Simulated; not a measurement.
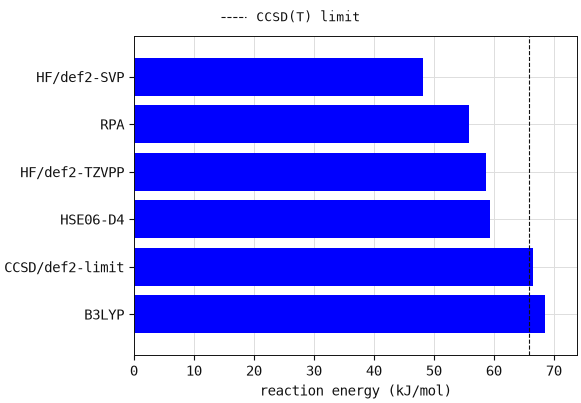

Electronic reaction energy of CH₄Mg ([CH3][MgH]) + CH₈BNSi (BN[SiH2]C) → C₂H₁₀BNSi (BN(C)[SiH2]C) + MgH₂ ([MgH2]) (SMILES in brackets) at several levels (functionals in def2-TZVPP unless a basis is named), isolated molecules at PBE0-D4 triple-zeta geometries, minima by their frequencies, no zero-point or thermal terms. The line is frozen-core CCSD(T) at the basis limit (MP2 extrapolated from triple and quadruple zeta, plus CCSD(T) less MP2 in a smaller set). RPA holds a correlation term that converges slowly with the basis, so part of the distance to the limit is basis error. No dispersion term is added to B3LYP. The distance of HF/def2-SVP to the limit includes basis error. The limit lies 4.8 kJ/mol from CCSD(T)/def2-TZVPP, so the line itself is uncertain by a part of that.

What range do the values span, the line included?

Answer. From 48.2 kJ/mol (HF/def2-SVP) to 68.4 kJ/mol (B3LYP).

Give the values.

Answer.
```csv
level,kJ/mol,less CCSD(T) limit
HF/def2-SVP,48.2,−17.5
RPA,55.8,−10.0
HF/def2-TZVPP,58.7,−7.1
HSE06-D4,59.3,−6.4
CCSD/def2-limit,66.5,0.7
B3LYP,68.4,2.7
CCSD(T) limit,65.8,0.0
```

Known limits of this run: outer-core shells are correlated without core-valence functions, which makes the correlated values less sure; one conformer of each flexible molecule.
